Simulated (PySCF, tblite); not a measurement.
# C8H12N2: changes of charge, electronic excitations

Aim: compute the changes of charge, electronic excitations of C8H12N2 (`CN(C)c1ccc(N)cc1`).

Computed with tblite 0.8.0 and PySCF 2.14.0 and routines of our own; the level stands in each step. Atoms count from 0.

## Step 1: The system as given

22 atoms, charge 0, multiplicity 1; geometry from: start built from the parent or by distance geometry.

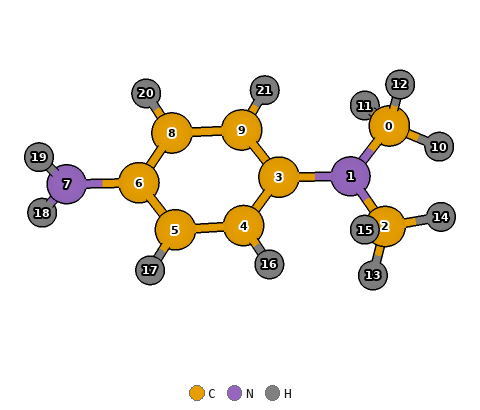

The starting geometry (carbon amber, nitrogen purple, hydrogen grey).

## Step 2: Geometry optimisation with GFN2-xTB

What the job is given:

```
{"job": {"kind": "relax", "xc": "GFN2-xTB", "basis": "xTB"}, "charge": 0, "multiplicity": 1}
C     -2.627100    -0.370800     1.067800
N     -1.794100    -0.098000    -0.088200
C     -2.422300     0.066400    -1.346900
C     -0.366800    -0.011900     0.008000
C      0.397200     0.220200    -1.093000
C      1.760200     0.309900    -1.080900
C      2.431800     0.153100     0.110300
N      3.872900     0.242100     0.191500
C      1.714200    -0.108700     1.259200
C      0.320400    -0.188700     1.212400
H     -3.559800    -0.937000     0.771700
H     -2.130700    -0.963000     1.852400
H     -2.962100     0.617100     1.489200
H     -2.056500    -0.777300    -2.000000
H     -3.553000     0.075300    -1.260400
H     -2.067500     1.005500    -1.818300
H     -0.070800     0.369000    -2.075900
H      2.314300     0.501300    -2.010700
H      4.454300    -0.600500     0.017100
H      4.332800     1.140600     0.421700
H      2.178800    -0.228000     2.242700
H     -0.187200    -0.377800     2.128500
```

Command:

```
> OMP_NUM_THREADS=1 python redox_run.py task.json out
```

The driver reads the jobs from task.json and runs them one after another.

What it wrote:

```text
step      E/eV     max force
  0    -790.33278    2.838
  1    -790.61028    1.088
  2    -790.68049    0.602
  3    -790.71479    0.318
  4    -790.73022    0.290
  5    -790.74252    0.221
  6    -790.74762    0.207
  7    -790.75219    0.151
  8    -790.75702    0.185
  9    -790.76285    0.267
 10    -790.77224    0.410
 11    -790.78867    0.662
 12    -790.81049    0.513
 13    -790.85146    0.749
 14    -790.87558    0.822
 15    -790.90633    0.433
 16    -790.92096    0.317
 17    -790.93293    0.437
 18    -790.94801    0.375
 19    -790.95556    0.278
 20    -790.96645    0.201
 21    -790.97639    0.251
 22    -790.98831    0.268
 23    -790.99746    0.232
 24    -791.00338    0.155
 25    -791.00666    0.150
 26    -791.00917    0.122
 27    -791.01199    0.193
 28    -791.01491    0.109
 29    -791.01743    0.137
 30    -791.01972    0.141
 31    -791.02263    0.144
 32    -791.02677    0.157
 33    -791.03150    0.191
 34    -791.03744    0.231
 35    -791.04555    0.340
 36    -791.05874    0.484
 37    -791.07615    0.667
 38    -791.09265    0.342
 39    -791.08980    1.218
 40    -791.11870    0.699
 41    -791.12864    0.433
 42    -791.14426    0.236
 43    -791.14807    0.984
 44    -791.16925    0.246
 45    -791.17656    0.205
 46    -791.19226    0.779
 47    -791.20358    0.269
 48    -791.21660    0.242
 49    -791.23996    0.397
 50    -791.25179    0.242
 51    -791.26361    0.242
 52    -791.27439    0.249
 53    -791.27791    0.305
 54    -791.28202    0.131
 55    -791.28462    0.099
 56    -791.28803    0.108
 57    -791.28930    0.076
 58    -791.29046    0.066
 59    -791.29159    0.061
 60    -791.29264    0.047
 61    -791.29327    0.046
 62    -791.29369    0.050
 63    -791.29416    0.051
 64    -791.29479    0.058
 65    -791.29538    0.042
 66    -791.29570    0.029
 67    -791.29581    0.022
 68    -791.29589    0.019
 69    -791.29598    0.022
 70    -791.29607    0.020
 71    -791.29616    0.020
 72    -791.29624    0.021
 73    -791.29633    0.021
 74    -791.29643    0.021
 75    -791.29652    0.026
 76    -791.29662    0.032
 77    -791.29674    0.034
 78    -791.29690    0.031
 79    -791.29708    0.033
 80    -791.29726    0.037
 81    -791.29742    0.034
 82    -791.29760    0.029
 83    -791.29779    0.028
 84    -791.29796    0.022
 85    -791.29808    0.022
 86    -791.29817    0.018
 87    -791.29824    0.020
 88    -791.29830    0.020
 89    -791.29835    0.022
 90    -791.29839    0.019
 91    -791.29843    0.014
 92    -791.29845    0.012
 93    -791.29847    0.010
 94    -791.29849    0.009
```

Relaxation path: (not every step is listed)

| step | energy from step 0 (eV) | largest force (eV/Å) |
| --- | --- | --- |
| 0 | 0.0000 | 2.8376 |
| 1 | -0.2775 | 1.0880 |
| 2 | -0.3477 | 0.6016 |
| 3 | -0.3820 | 0.3178 |
| 4 | -0.3974 | 0.2897 |
| 5 | -0.4097 | 0.2212 |
| 6 | -0.4148 | 0.2075 |
| 7 | -0.4194 | 0.1510 |
| 8 | -0.4242 | 0.1855 |
| 16 | -0.5882 | 0.3174 |
| 24 | -0.6706 | 0.1546 |
| 32 | -0.6940 | 0.1566 |
| 40 | -0.7859 | 0.6992 |
| 48 | -0.8838 | 0.2419 |
| 56 | -0.9553 | 0.1076 |
| 64 | -0.9620 | 0.0578 |
| 72 | -0.9635 | 0.0211 |
| 80 | -0.9645 | 0.0368 |
| 88 | -0.9655 | 0.0204 |
| 89 | -0.9656 | 0.0219 |
| 90 | -0.9656 | 0.0193 |
| 91 | -0.9657 | 0.0139 |
| 92 | -0.9657 | 0.0117 |
| 93 | -0.9657 | 0.0102 |
| 94 | -0.9657 | 0.0091 |

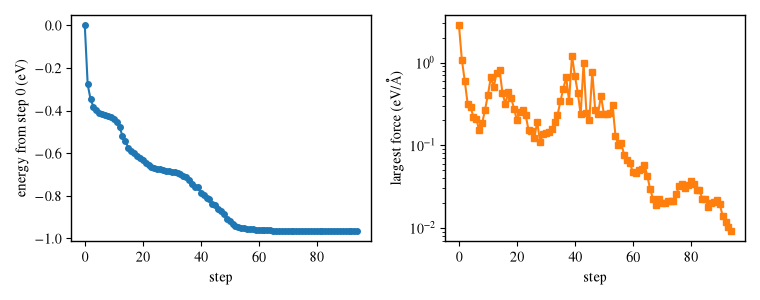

Energy and force, step by step.

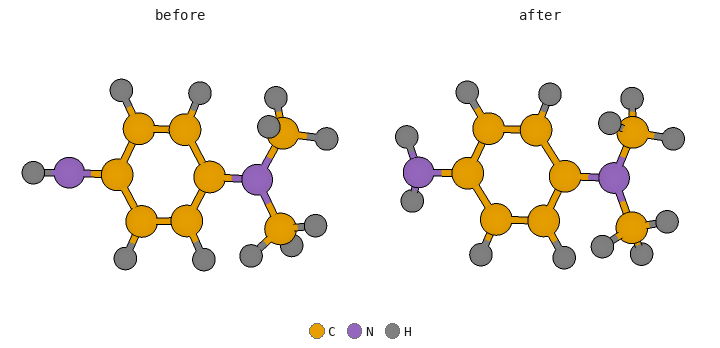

Before and after, at one scale.

Distances of close pairs at the start and the end, largest changes first:

| bond | before (Å) | after (Å) | change (Å) |
| --- | --- | --- | --- |
| C6–N7 | 1.446 | 1.392 | -0.054 |
| C2–H14 | 1.134 | 1.088 | -0.046 |
| N1–C3 | 1.433 | 1.392 | -0.042 |
| C0–H10 | 1.131 | 1.089 | -0.041 |
| C3–C4 | 1.360 | 1.399 | +0.039 |
| C2–H13 | 1.128 | 1.092 | -0.036 |
| N1–C2 | 1.416 | 1.446 | +0.030 |
| N7–H18 | 1.038 | 1.009 | -0.030 |

The end geometry stands in the next job.

## Step 3: Vibrational analysis with GFN2-xTB

What the job is given:

```
{"job": {"kind": "ir", "xc": "GFN2-xTB", "basis": "xTB"}, "charge": 0, "multiplicity": 1}
C     -2.541339    -0.385489     1.058276
N     -1.739991    -0.369077    -0.141008
C     -2.410524     0.090042    -1.337625
C     -0.372324    -0.135874    -0.033919
C      0.421429    -0.000436    -1.178337
C      1.787753     0.169043    -1.092947
C      2.430957     0.218706     0.140005
N      3.797794     0.469643     0.227737
C      1.649399     0.090414     1.283312
C      0.281243    -0.077927     1.200733
H     -3.550958    -0.705469     0.803344
H     -2.134885    -1.109222     1.764634
H     -2.601625     0.594988     1.551637
H     -2.126707    -0.525542    -2.193358
H     -3.486323    -0.002536    -1.205841
H     -2.179155     1.137335    -1.568250
H     -0.023623    -0.038391    -2.158832
H      2.370583     0.266071    -1.998608
H      4.329447     0.212214    -0.589952
H      4.227401     0.168766     1.089334
H      2.121673     0.132050     2.255405
H     -0.271046    -0.160538     2.122563
```

What it wrote:

```text
mode    cm-1     km/mol
  1      40.6      0.64
  2      89.5      8.72
  3     110.0      4.92
  4     178.7      2.08
  5     210.7      8.29
  6     247.6      1.95
  7     310.1     20.32
  8     353.8     14.52
  9     362.4      0.07
 10     377.4      5.69
 11     385.2      8.62
 12     455.8      0.20
 13     489.8      3.51
 14     506.7      3.60
 15     614.5      0.22
 16     629.6    329.35
 17     669.7    120.32
 18     719.2      6.69
 19     782.6     66.70
 20     839.9      0.18
 21     856.6      4.49
 22     878.5      0.55
 23     898.4      0.11
 24     978.9      5.10
 25    1019.8     14.37
 26    1038.4      1.79
 27    1049.2     12.70
 28    1095.3      1.61
 29    1102.8     35.46
 30    1160.9      1.00
 31    1173.0     41.56
 32    1216.7      0.68
 33    1260.9     22.54
 34    1289.2    200.18
 35    1300.1      2.38
 36    1340.8     22.62
 37    1364.2     35.45
 38    1411.9      0.14
 39    1431.6     18.93
 40    1433.3      4.66
 41    1479.1      7.16
 42    1487.4     20.11
 43    1501.4      1.51
 44    1503.2     87.89
 45    1513.9     39.45
 46    1524.7    374.67
 47    1572.1      0.87
 48    1635.3      0.32
 49    2872.1     76.89
 50    2901.3     68.73
 51    2974.1     30.35
 52    3000.0     20.39
 53    3013.0     37.56
 54    3032.5     55.75
 55    3061.4     57.77
 56    3065.2     46.08
 57    3108.0     68.26
 58    3113.3     30.91
 59    3440.6      2.20
 60    3490.7      0.07
ZPE 484.269  H(298)-E 514.237  G(298)-E 392.708 kJ/mol  S 407.61 J/(mol K)
```

The strongest bands and the atoms that carry them (share of the mass-weighted mode):

| cm⁻¹ | km/mol | atoms |
| --- | --- | --- |
| 630 | 329.4 | H19 23 %, H18 23 %, N7 16 %, C3 11 % |
| 670 | 120.3 | C6 23 %, C3 19 %, N7 11 % |
| 1289 | 200.2 | C6 24 %, H21 14 %, N1 10 % |
| 1503 | 87.9 | H19 21 %, H18 21 % |
| 1525 | 374.7 | H18 18 %, H19 18 %, C6 12 %, N7 11 % |
| 2872 | 76.9 | H12 92 % |
| 2901 | 68.7 | H15 90 % |
| 3108 | 68.3 | H21 85 % |

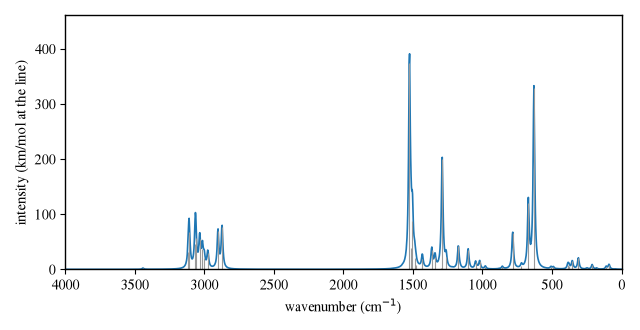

The infrared spectrum from these modes, unscaled. Lines are broadened to a width of 14 cm⁻¹ (Lorentzian).

## Step 4: Optimising the geometry at PBE0-D3(BJ)/def2-SVP

Settings changed since step 3:

```diff
@@ -1,2 +1,2 @@
-{"job": {"kind": "ir", "xc": "GFN2-xTB", "basis": "xTB"}, "charge": 0, "multiplicity": 1}
+{"job": {"xc": "PBE0", "basis": "def2-SVP", "d3": "d3bj", "grid": 1, "kind": "geom"}, "charge": 0, "multiplicity": 1}
 C     -2.541339    -0.385489     1.058276
```

What it wrote:

```text
step   0  E = -420.78996205  max force = 0.012640
step   1  E = -420.79222727  max force = 0.002570
step   2  E = -420.79236079  max force = 0.000516
step   3  E = -420.79240431  max force = 0.000400
step   4  E = -420.79241393  max force = 0.000216
optimisation converged
```

Run time: 2 min. Hardware: 1 thread of AMD EPYC 7R43, shared host; peak memory 0.92 GiB.

The steps of the relaxation:

| step | energy from step 0 (eV) | largest force component (eV/Å) |
| --- | --- | --- |
| 0 | 0.0000 | 0.6500 |
| 1 | -0.0616 | 0.1322 |
| 2 | -0.0653 | 0.0265 |
| 3 | -0.0665 | 0.0206 |
| 4 | -0.0667 | 0.0111 |

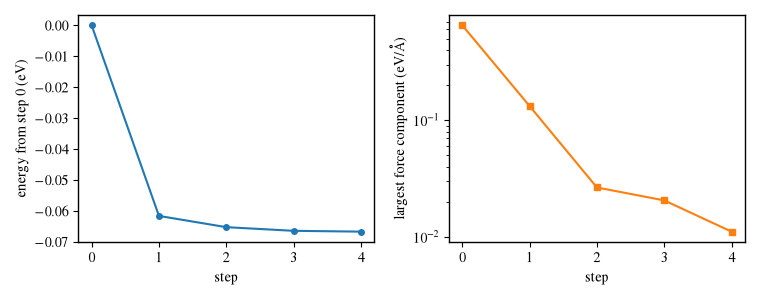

Energy and largest force along the relaxation.

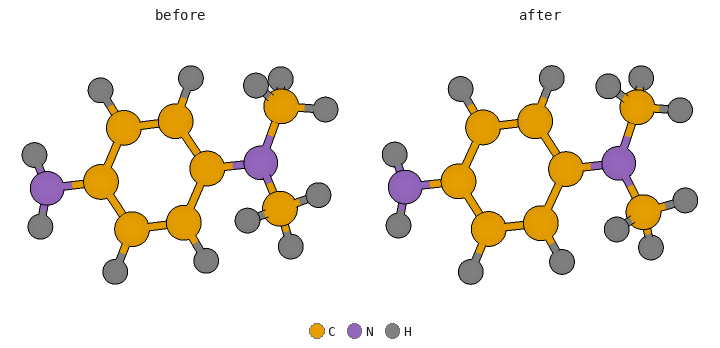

The geometry before (left) and after (right).

Distances of close pairs at the start and the end, largest changes first:

| bond | before (Å) | after (Å) | change (Å) |
| --- | --- | --- | --- |
| C0–H11 | 1.090 | 1.103 | +0.013 |
| C5–H17 | 1.081 | 1.094 | +0.013 |
| C2–H15 | 1.097 | 1.110 | +0.013 |
| C8–H20 | 1.082 | 1.094 | +0.012 |
| C4–H16 | 1.077 | 1.090 | +0.012 |
| C9–H21 | 1.078 | 1.090 | +0.012 |
| C2–H13 | 1.092 | 1.103 | +0.011 |
| C4–C5 | 1.379 | 1.391 | +0.011 |

The next job starts from the end point, and lists it.

| at the end point | value |
| --- | --- |
| point group (found at 0.08 Å tolerance) | Cs |
| rotational constants (GHz, main isotopes) | 3.479, 0.793, 0.652 |
| dipole moment (D) | 0.90 |

## Step 5: Single point (C8H12N2): wB97X-D3(BJ)/ma-def2-SVP

Geometry: PBE0-D3(BJ)/def2-SVP.

What the job is given:

```
{"job": {"kind": "sp", "xc": "wB97X", "basis": "ma-def2-SVP", "d3": "d3bj", "grid": 2}, "charge": 0, "multiplicity": 1}
C     -2.557352    -0.246105     1.055942
N     -1.756033    -0.304231    -0.133990
C     -2.395378    -0.095850    -1.402361
C     -0.384851    -0.108042    -0.031155
C      0.424593     0.073970    -1.169626
C      1.801340     0.238766    -1.064900
C      2.449998     0.242222     0.176679
N      3.821430     0.463903     0.281599
C      1.646465     0.080711     1.312699
C      0.269312    -0.084384     1.216389
H     -3.605158    -0.449631     0.799218
H     -2.248155    -1.011582     1.787272
H     -2.514581     0.737649     1.567529
H     -1.986584    -0.770011    -2.173702
H     -3.465851    -0.321750    -1.311316
H     -2.295728     0.942019    -1.781994
H     -0.019690     0.085932    -2.164593
H      2.387754     0.378246    -1.977754
H      4.353038     0.201647    -0.539499
H      4.243633     0.090663     1.123032
H      2.109458     0.093763     2.303690
H     -0.299096    -0.200058     2.138948
```

What it wrote:

```text
coarse grid: 18256 points
cycle   1  E = -421.4013016718  dE =  2.082e+00  |g| = 3.555e-01  |ddm| = 1.406e+01
cycle   2  E = -421.4351972962  dE = -3.390e-02  |g| = 1.864e-01  |ddm| = 2.673e+00
cycle   3  E = -421.4425345523  dE = -7.337e-03  |g| = 5.777e-02  |ddm| = 9.419e-01
cycle   4  E = -421.4433696676  dE = -8.351e-04  |g| = 1.887e-02  |ddm| = 3.012e-01
cycle   5  E = -421.4434520767  dE = -8.241e-05  |g| = 4.941e-03  |ddm| = 8.442e-02
cycle   6  E = -421.4434594445  dE = -7.368e-06  |g| = 1.376e-03  |ddm| = 2.985e-02
final grid: 176112 points
cycle   7  E = -421.4820703239  dE = -2.666e-05  |g| = 2.682e-03  |ddm| = 2.061e-01
cycle   8  E = -421.4820714874  dE = -1.163e-06  |g| = 1.915e-03  |ddm| = 3.704e-02
cycle   9  E = -421.4820723336  dE = -8.462e-07  |g| = 3.211e-04  |ddm| = 7.756e-03
cycle  10  E = -421.4820723607  dE = -2.716e-08  |g| = 1.976e-04  |ddm| = 3.646e-03
cycle  11  E = -421.4820723716  dE = -1.087e-08  |g| = 3.033e-05  |ddm| = 1.933e-03
cycle  12  E = -421.4820723721  dE = -5.102e-10  |g| = 1.770e-05  |ddm| = 6.226e-04
converged SCF energy = -421.4820723721
```

It took 31 s on 1 thread of AMD EPYC 7R43, shared host; peak memory 1.1 GiB.

## Step 6: Single point (C8H12N2+ (doublet)): wB97X-D3(BJ)/ma-def2-SVP

Geometry: PBE0-D3(BJ)/def2-SVP, that of another charge or spin state.

Settings changed since step 5:

```diff
@@ -1,2 +1,2 @@
-{"job": {"kind": "sp", "xc": "wB97X", "basis": "ma-def2-SVP", "d3": "d3bj", "grid": 2}, "charge": 0, "multiplicity": 1}
+{"job": {"kind": "sp", "xc": "wB97X", "basis": "ma-def2-SVP", "d3": "d3bj", "grid": 2}, "charge": 1, "multiplicity": 2}
 C     -2.557352    -0.246105     1.055942
```

What it wrote:

```text
final grid: 176112 points
cycle   1  E = -421.2199569135  dE = -1.804e-02  |g| = 1.711e-01  |ddm| = 2.121e+00
cycle   2  E = -421.2233046316  dE = -3.348e-03  |g| = 1.583e-01  |ddm| = 1.378e+00
cycle   3  E = -421.2343990157  dE = -1.109e-02  |g| = 2.413e-02  |ddm| = 5.786e-01
cycle   4  E = -421.2347797576  dE = -3.807e-04  |g| = 8.148e-03  |ddm| = 8.790e-02
cycle   5  E = -421.2349208251  dE = -1.411e-04  |g| = 3.834e-03  |ddm| = 6.237e-02
cycle   6  E = -421.2349553667  dE = -3.454e-05  |g| = 2.429e-03  |ddm| = 2.805e-02
cycle   7  E = -421.2349757396  dE = -2.037e-05  |g| = 1.556e-03  |ddm| = 1.981e-02
cycle   8  E = -421.2349861740  dE = -1.043e-05  |g| = 9.861e-04  |ddm| = 1.607e-02
cycle   9  E = -421.2349913735  dE = -5.199e-06  |g| = 3.736e-04  |ddm| = 1.545e-02
cycle  10  E = -421.2349921959  dE = -8.223e-07  |g| = 1.820e-04  |ddm| = 6.373e-03
cycle  11  E = -421.2349923543  dE = -1.584e-07  |g| = 8.425e-05  |ddm| = 3.118e-03
cycle  12  E = -421.2349923724  dE = -1.811e-08  |g| = 5.524e-05  |ddm| = 7.075e-04
cycle  13  E = -421.2349923821  dE = -9.658e-09  |g| = 2.349e-05  |ddm| = 9.117e-04
converged SCF energy = -421.2349923821
```

Run time: 66 s. Hardware: 1 thread of AMD EPYC 7R43, shared host; peak memory 1.4 GiB.

## Step 7: Single point (C8H12N2): wB97X-D3(BJ)/ma-def2-SVP

Geometry: PBE0-D3(BJ)/def2-SVP, that of another charge or spin state.

What the job is given:

```
{"job": {"kind": "sp", "xc": "wB97X", "basis": "ma-def2-SVP", "d3": "d3bj", "grid": 2}, "charge": 0, "multiplicity": 1}
C     -2.549789    -0.317106     1.062118
N     -1.729590    -0.130517    -0.122735
C     -2.392298    -0.057145    -1.413915
C     -0.388433    -0.026045    -0.026794
C      0.431776     0.084180    -1.192972
C      1.792543     0.186447    -1.094717
C      2.436944     0.191313     0.175044
N      3.767723     0.292597     0.270288
C      1.626381     0.085274     1.340866
C      0.265875    -0.021278     1.244694
H     -3.576551    -0.541859     0.756365
H     -2.181410    -1.158654     1.666211
H     -2.563660     0.592455     1.684514
H     -2.162693    -0.941822    -2.029747
H     -3.475213    -0.015559    -1.260079
H     -2.089275     0.847706    -1.960464
H     -0.018998     0.075917    -2.184390
H      2.395413     0.261115    -2.002709
H      4.350073     0.366418    -0.554709
H      4.232294     0.294300     1.169926
H      2.099318     0.093697     2.325565
H     -0.316230    -0.090815     2.162536
```

What it wrote:

```text
coarse grid: 18256 points
cycle   1  E = -421.3914878881  dE =  2.145e+00  |g| = 3.537e-01  |ddm| = 1.247e+01
cycle   2  E = -421.4254345040  dE = -3.395e-02  |g| = 1.899e-01  |ddm| = 2.460e+00
cycle   3  E = -421.4334964197  dE = -8.062e-03  |g| = 5.481e-02  |ddm| = 9.134e-01
cycle   4  E = -421.4342689513  dE = -7.725e-04  |g| = 2.101e-02  |ddm| = 3.689e-01
cycle   5  E = -421.4343699957  dE = -1.010e-04  |g| = 3.416e-03  |ddm| = 7.617e-02
cycle   6  E = -421.4343746443  dE = -4.649e-06  |g| = 1.353e-03  |ddm| = 2.810e-02
final grid: 176112 points
cycle   7  E = -421.4727106961  dE = -2.850e-05  |g| = 2.782e-03  |ddm| = 1.871e-01
cycle   8  E = -421.4727120484  dE = -1.352e-06  |g| = 1.935e-03  |ddm| = 2.368e-02
cycle   9  E = -421.4727128996  dE = -8.512e-07  |g| = 2.951e-04  |ddm| = 5.590e-03
cycle  10  E = -421.4727129259  dE = -2.625e-08  |g| = 1.974e-04  |ddm| = 2.031e-03
cycle  11  E = -421.4727129366  dE = -1.070e-08  |g| = 3.412e-05  |ddm| = 8.616e-04
cycle  12  E = -421.4727129371  dE = -4.995e-10  |g| = 1.856e-05  |ddm| = 2.469e-04
converged SCF energy = -421.4727129371
```

Run time: 30 s. Hardware: 1 thread of AMD EPYC 7R43, shared host; peak memory 1.1 GiB.

## Step 8: Single point (C8H12N2): wB97X-D3(BJ)/ma-def2-SVP in water

Geometry: PBE0-D3(BJ)/def2-SVP.

What the job is given:

```
{"job": {"kind": "sp", "xc": "wB97X", "basis": "ma-def2-SVP", "d3": "d3bj", "grid": 2, "solvent": "water"}, "charge": 0, "multiplicity": 1}
C     -2.557352    -0.246105     1.055942
N     -1.756033    -0.304231    -0.133990
C     -2.395378    -0.095850    -1.402361
C     -0.384851    -0.108042    -0.031155
C      0.424593     0.073970    -1.169626
C      1.801340     0.238766    -1.064900
C      2.449998     0.242222     0.176679
N      3.821430     0.463903     0.281599
C      1.646465     0.080711     1.312699
C      0.269312    -0.084384     1.216389
H     -3.605158    -0.449631     0.799218
H     -2.248155    -1.011582     1.787272
H     -2.514581     0.737649     1.567529
H     -1.986584    -0.770011    -2.173702
H     -3.465851    -0.321750    -1.311316
H     -2.295728     0.942019    -1.781994
H     -0.019690     0.085932    -2.164593
H      2.387754     0.378246    -1.977754
H      4.353038     0.201647    -0.539499
H      4.243633     0.090663     1.123032
H      2.109458     0.093763     2.303690
H     -0.299096    -0.200058     2.138948
```

What it wrote:

```text
final grid: 176112 points
cycle   1  E = -421.4944700490  dE = -1.427e-03  |g| = 2.222e-02  |ddm| = 1.949e+00
cycle   2  E = -421.4946372549  dE = -1.672e-04  |g| = 1.204e-02  |ddm| = 4.902e-01
cycle   3  E = -421.4946822230  dE = -4.497e-05  |g| = 2.900e-03  |ddm| = 1.241e-01
cycle   4  E = -421.4946893785  dE = -7.155e-06  |g| = 1.165e-03  |ddm| = 1.126e-01
cycle   5  E = -421.4946899668  dE = -5.883e-07  |g| = 3.175e-04  |ddm| = 1.867e-02
cycle   6  E = -421.4946900490  dE = -8.217e-08  |g| = 1.172e-04  |ddm| = 8.316e-03
cycle   7  E = -421.4946900632  dE = -1.416e-08  |g| = 4.984e-05  |ddm| = 3.218e-03
cycle   8  E = -421.4946900651  dE = -1.940e-09  |g| = 1.602e-05  |ddm| = 1.015e-03
converged SCF energy = -421.4946900651
```

It took 28 s on 1 thread of AMD EPYC 7R43, shared host; peak memory 1.4 GiB.

(Continued in part 2 of 2.)
